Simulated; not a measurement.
# Dielectric response of MgO (001) films, part 6 of 6

How well do thin rocksalt MgO (001) films screen a perpendicular field?

Plane-wave DFT, PBEsol, built-in PAW (the session's first sound run).

So far. Step 39 (Single point, 20 atoms, units 10, field 0.05 V/Å): The dipole is 0.0382 e·Å, and the gap on the mesh 3.509 eV. Step 40 (Atoms held, 20 atoms, units 10, field -0.05 V/Å): The dipole is -0.0382 e·Å, and the gap on the mesh 3.509 eV.

**41. Response with the atoms held, 20 atoms, units 10**

This step: plane-wave DFT, PBEsol, built-in PAW; response to a field along the normal, atoms held.

Local field over the applied field, running mean. From the potentials at -0.05 and 0.05 V/Å; running mean over 2.105 Å, taken twice. Local field over applied field against z:

```csv
z (Å),local field over applied field
5.0,0.991
7.5,0.625
10.0,0.272
12.5,0.307
15.0,0.308
17.5,0.308
20.0,0.308
22.5,0.308
25.0,0.306
27.5,0.266
30.0,0.780
32.5,0.997
```

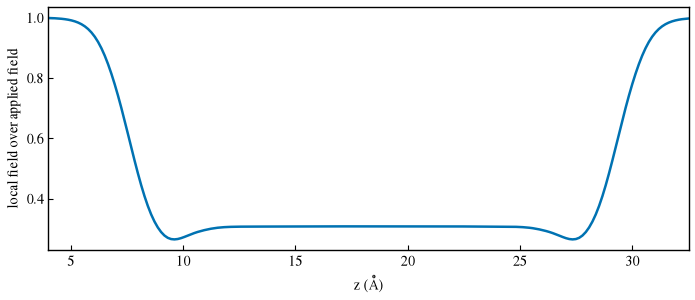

Local field over applied field against z.

The induced dipole is that of a conductor 15.58 Å thick.

**42. Electronic ε from the series**

This step: plane-wave DFT, PBEsol, built-in PAW; permittivity from the thickness series, atoms held.

Each added layer adds t(1 − 1/ε) to the dipole term, so the slope against thickness gives ε without a choice of where the film ends.

Numbers from this step:

```
slope                : 0.6920
intercept of the fit : 2.422 Å
ε of the interior    : 3.247
```

Equivalent conductor thickness against distance between the outer atoms:

```csv
distance between the outer atoms (Å),equivalent conductor thickness (Å)
4.26,5.37
6.37,6.83
8.48,8.29
10.59,9.75
14.81,12.7
19.02,15.6
```

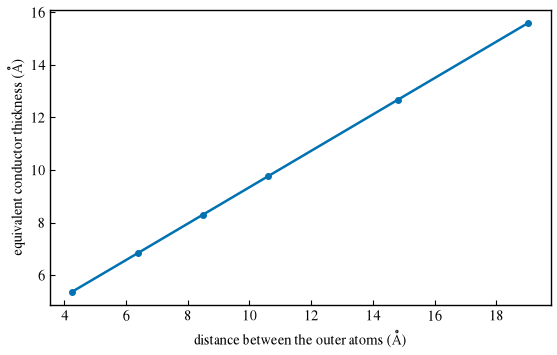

Equivalent conductor thickness, plotted against distance between the outer atoms.

By hand, from the thinnest and the thickest film: slope = (15.584 − 5.374) / (19.022 − 4.264) = 0.692, so ε = 1/(1 − 0.692) = 3.24.

**43. Static ε from the series**

This step: plane-wave DFT, PBEsol, built-in PAW; permittivity from the thickness series, atoms relaxed.

The same fit for the relaxed films. The nearer its slope lies to 1, the more ε hangs on small errors.

This step gave:

```yaml
slope: 0.9038
intercept_of_the_fit: 2.923 Å
eps_of_the_interior: 10.40
```

Equivalent conductor thickness against distance between the outer atoms:

```csv
distance between the outer atoms (Å),equivalent conductor thickness (Å)
4.26,6.78
8.48,10.6
14.81,16.3
```

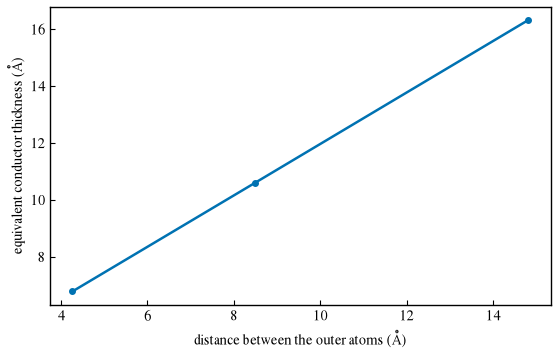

Equivalent conductor thickness against distance between the outer atoms.

By hand, from the thinnest and the thickest film: slope = (16.307 − 6.778) / (14.807 − 4.264) = 0.904, so ε = 1/(1 − 0.904) = 10.4. One nm of such a film has the capacitance of 3.9/10.4 = 0.38 nm of SiO₂ (its equivalent oxide thickness).

**44. A changed input**

This step: plane-wave DFT, PBEsol, built-in PAW, but for the change named below.

System of this step: MgO (001), 3 units. The cell holds 6 atoms: 3 Mg and 3 O. Cell: a = 2.977 Å, b = 2.977 Å, c = 22.210 Å, α = 90.0°, β = 90.0°, γ = 90.0°. It derives from MgO (rocksalt MgO). Vacuum lies along c.

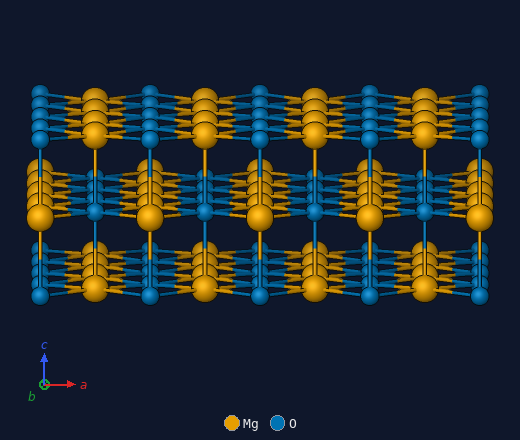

The cell of this step (magnesium orange, oxygen blue). 4×4×1 cells are drawn. Some periodic images of atoms are drawn too.

A run with a changed input: it repeats the earlier run at 0.05 V/Å, 3 units with scf.eigensolver.kind to davidson, basis.precision to f64, hamiltonian.xc from pbesol to r2scan, scf.occupations.method from fixed to cold and scf.occupations.width to 0.15.

The input, input.yaml:

```yaml
crystal:
  lattice:
    - [2.97691955, 0.0, 0.0]
    - [0.0, 2.97691955, 0.0]
    - [0.0, 0.0, 22.21]
  atoms:
    - { symbol: Mg, position: [0.5, 0.5, 0.4060444379] }
    - { symbol: O, position: [0.0, 0.0, 0.404011368] }
    - { symbol: Mg, position: [0.0, 0.0, 0.5000000001] }
    - { symbol: O, position: [0.5, 0.5, 0.4999999999] }
    - { symbol: Mg, position: [0.5, 0.5, 0.593955562] }
    - { symbol: O, position: [0.0, 0.0, 0.595988632] }
kpoints:
  mp_grid: { grid: [10, 10, 1] }
hamiltonian:
  xc: r2scan
scf:
  occupations: { method: cold, width: 0.15 }
  convergence: { dr2_threshold: 1.0e-10 }
  eigensolver: { kind: davidson }
efield:
  axis: 3
  dipole_correction: true
  ramp_position: 0.97
  ramp_width: 0.06
  amplitude: 0.05
output:
  write_potential: true
  write_density: true
  volumetric_format: npy
basis:
  precision: f64
```

Command:

```console
dft run input.yaml --threads 4 --pin off --max-ram 16384MiB --backend cpu --events-out ev --progress --plain --runs-dir out
```

Numbers of over 12 decimals in the logs are rounded to 6 here.

The program printed:

```text
[...]
Crystal: 6 atoms, lattice volume = 196.826 Å³
Basis set: ecut = 500 eV, 5033 PW (Γ), exchange–correlation on 96×96×648 points (64 copies of the dense FFT grid, shifted against one another)
Bands: 30, of which v1, the nominal top of the filled ones, is band 24 counted from 1 (23 counted from 0)
Symmetry: 8 space group operations
k-points: 21 of 100
[...]
SCF iter   1: F=—  HF=-7493.559147 eV  |F-HF|=—  |Δ(HF+E_count)|=         —  Δρ=5.74e-3  dr2=5.13e-2  dr2_τ=1.93e-1  ethr=1.77e-3  p=0.000 e·Å  D=1.28e-9 V/Å  ΔV_dip=-0.00 eV  dr2_dipole=5.25e-4  V_vac-E_F(+/−)=4.16/3.14 eV  ⟨swp⟩=14.0  Hψ=3570  notcnv=0
[...]
SCF iter  10: F=-7493.786196 eV  HF=-7493.786196 eV  |F-HF|=9.00e-11  |Δ(HF+E_count)|=  4.20e-10  S|Δr|=    0.00e0  Δρ=1.07e-7  dr2=1.91e-11  dr2_τ=2.39e-12  ethr=1.13e-12 (applied; sched 1.00e-12)  p=0.013 e·Å  D=1.17e-2 V/Å  ΔV_dip=-0.26 eV  dr2_dipole=1.55e-15  V_vac-E_F(+/−)=3.65/2.89 eV  ⟨swp⟩=3.0  Hψ=1353  notcnv=0
SCF 1 converged in 10 iterations: F = -7493.786196 eV  dr2 = 1.91e-11
[...]
SCF converged after 10 iterations
[...]
Free energy (F): -7493.786196 eV
[...]
Internal energy: -7493.786196 eV  (E = F + TS)
E sigma→0 (E₀):  -7493.786196 eV
Fermi energy:    0.470782 eV
Step filling:    the computed levels leave a gap of 4.1380 eV = 27.6 smearing widths at the electron count; against every level under it full and every level over it empty, smearing changes F+E_penalty+E_count by -7.07e-87 meV and its σ→0 estimate by -1.99e-83 meV
Dipole field:    D = 0.011673 V/Å  (p = 0.012697 e·Å, saw-weighted, corrected)
Work function:   not extracted (applied field tilts the vacuum); planar V_es + V_field profile in the machine report
[...]
--- Band table (eV; the first three rows and the last of 21) ---
  k-point 0: bands = [... 20 lower, -2.0252, -2.0252, -1.7062, -1.7062, 2.4318, 2.9082, 3.8350, 4.6247, ... 2 higher]
  k-point 1: bands = [... 20 lower, -2.0918, -2.0189, -1.9648, -1.7218, 2.7010, 3.0670, 4.0196, 4.7976, ... 2 higher]
  k-point 2: bands = [... 20 lower, -2.5892, -2.0025, -1.9834, -1.7670, 3.3062, 3.5273, 4.5532, 5.2972, ... 2 higher]
  k-point 20: bands = [... 20 lower, -3.3883, -3.3820, -2.3896, -2.1612, 7.6666, 7.9596, 8.8703, 8.8703, ... 2 higher]
```

The job ended after 11 s (4 threads of Arm Neoverse V2, shared host; peak memory 0.69 GiB; 43 s of CPU time).

This step gave:

- gap on the k-mesh: 4.138 eV
- dipole along the normal: 0.01270 e·Å

```csv
quantity,this run,earlier run,difference
dipole along the normal (e·Å),0.01270,0.01316,-4.6e-4
gap on the k-mesh (eV),4.138,3.538,0.60
```

What moves beyond 0.01 in its unit (for the dipole 0.5 % and 5e-5 e·Å): gap on the k-mesh (+0.6 eV) and dipole along the normal (-0.000462 e·Å).

**45. A changed input**

This step: plane-wave DFT, PBEsol, built-in PAW.

Another changed input: it repeats the earlier run at 0.05 V/Å, 3 units with scf.algorithm to density_mixing, scf.occupations.method from fixed to fermi_dirac and scf.occupations.width to 0.001.

input.yaml, as its differences from that of step 44:

```diff
@@ -15,7 +15,7 @@
 hamiltonian:
-  xc: r2scan
+  xc: pbesol
 scf:
-  occupations: { method: cold, width: 0.15 }
+  occupations: { method: fermi_dirac, width: 0.001 }
   convergence: { dr2_threshold: 1.0e-10 }
-  eigensolver: { kind: davidson }
+  algorithm: density_mixing
 efield:
@@ -30,3 +30 @@
   volumetric_format: npy
-basis:
-  precision: f64
```

The program printed:

```text
[...]
Crystal: 6 atoms, lattice volume = 196.826 Å³
Basis set: ecut = 420 eV, 3727 PW (Γ)
Bands: 30, of which v1, the nominal top of the filled ones, is band 24 counted from 1 (23 counted from 0)
Symmetry: 8 space group operations
k-points: 21 of 100
[...]
SCF iter   1: F=—  HF=-7432.074857 eV  |F-HF|=—  |Δ(HF+E_count)|=         —  Δρ=8.61e-2  dr2=1.79e1  ethr=3.10e-3  p=0.018 e·Å  D=1.62e-2 V/Å  ΔV_dip=-0.36 eV  dr2_dipole=1.28e-4  V_vac-E_F(+/−)=9.59/8.94 eV  ⟨swp⟩=11.0  Hψ=3636  notcnv=0
[...]
SCF iter  13: F=-7426.494354 eV  HF=-7426.494354 eV  |F-HF|=3.64e-12  |Δ(HF+E_count)|=  9.09e-12  Δρ=1.55e-7  dr2=3.98e-11  ethr=1.00e-12  p=0.013 e·Å  D=1.21e-2 V/Å  ΔV_dip=-0.27 eV  dr2_dipole=1.20e-13  V_vac-E_F(+/−)=3.85/3.11 eV  ⟨swp⟩=13.4  Hψ=2606  notcnv=0
SCF 1 converged in 13 iterations: F = -7426.494354 eV  dr2 = 3.98e-11
[...]
SCF converged after 13 iterations
Free energy (F): -7426.494354 eV
[...]
Internal energy: -7426.494354 eV  (E = F + TS)
E sigma→0 (E₀):  -7426.494354 eV
Fermi energy:    0.287395 eV
Dipole field:    D = 0.012098 V/Å  (p = 0.013159 e·Å, saw-weighted, corrected)
Work function:   not extracted (applied field tilts the vacuum); planar V_es + V_field profile in the machine report
[...]
--- Band table (eV; the first three rows and the last of 21) ---
  k-point 0: bands = [... 20 lower, -1.8098, -1.8098, -1.4821, -1.4821, 2.0562, 2.6379, 3.6971, 4.4267, ... 2 higher]
  k-point 1: bands = [... 20 lower, -1.8861, -1.8025, -1.7421, -1.4970, 2.3625, 2.7908, 3.8860, 4.6038, ... 2 higher]
  k-point 2: bands = [... 20 lower, -2.3618, -1.7833, -1.7501, -1.5406, 3.0134, 3.2291, 4.4285, 5.1066, ... 2 higher]
  k-point 20: bands = [... 20 lower, -3.1587, -3.1368, -2.1750, -1.9313, 6.9840, 7.3309, 8.1064, 8.1064, ... 2 higher]
```

Run time: 4.3 s. Hardware: 4 threads; peak memory 0.4 GiB.

This step gave:

- gap on the k-mesh: 3.538 eV
- dipole along the normal: 0.01316 e·Å

```csv
quantity,this run,earlier run,difference
dipole along the normal (e·Å),0.01316,0.01316,1.5e-7
gap on the k-mesh (eV),3.538,3.538,5.3e-6
```

Nothing in the table moves by 0.01 in its unit (for the dipole 0.5 % and 5e-5 e·Å). The run took 13 SCF cycles against 12.

**46. Results**

- electronic ε from the thickness series: 3.25
- static ε from the thickness series: 10.4
- local electronic ε, middle of 10 units: 3.25

**Reading.** The films give an electronic ε of 3.25 and a static ε of 10.4. The slope of the series and the field inside the thickest film give 3.25 and 3.25, in agreement. Ions raise ε from 3.25 to 10.4. The in-plane lattice constants are held at typed bulk values. Semilocal functionals tend to overestimate the electronic ε a little.

[Logs are printed without paths, hosts, clocks, repeated set-up lines and the standing remarks that a program may print on its own settings, such as how far it seeks lower states.]

[Hosts, paths, dates, database ids (printed as entryN), source tags and the programs' standing remarks are cut or masked in the printed files.]

[Maps of the electrostatic potential energy from the program leave out the sawtooth potential of an applied field or a dipole correction, so their vacuum need not be flat; planar profiles and work functions include it.]
